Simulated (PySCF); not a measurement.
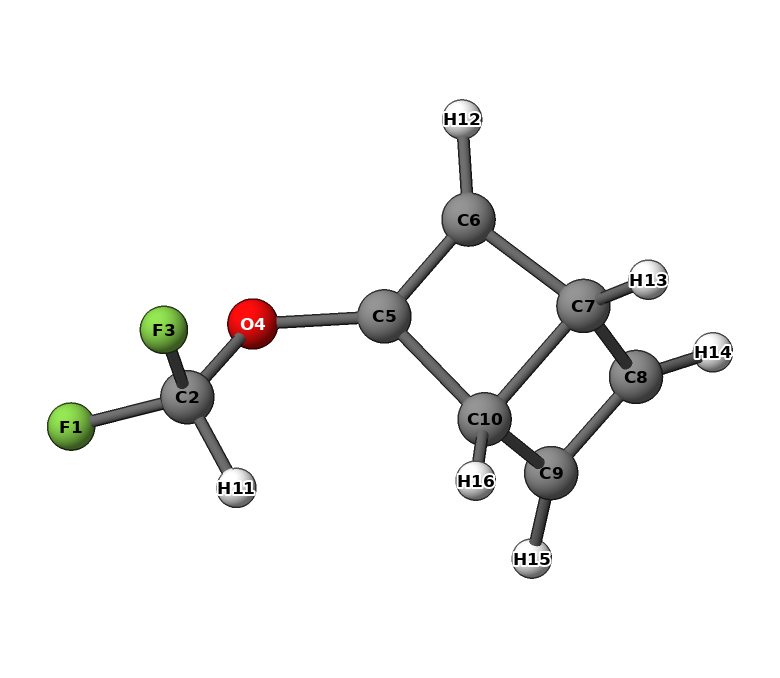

The questions are on isotropic NMR shieldings of the F atoms. Geometry: an image of a reaction path computed with GFN2-xTB, not a minimum. Method: GIAO PBE0/pcSseg-1 NMR shielding, non-relativistic, gas phase (PySCF 2.14.0).

Give the isotropic NMR shieldings of the F atoms atom by atom.

```
atom  σ (ppm)
  F1    279.2
  F3    256.4
```

Run time: the PBE0/pcSseg-1 NMR shielding run behind this (16 atoms in its input) took 71 s of wall time on one thread (processor not recorded).
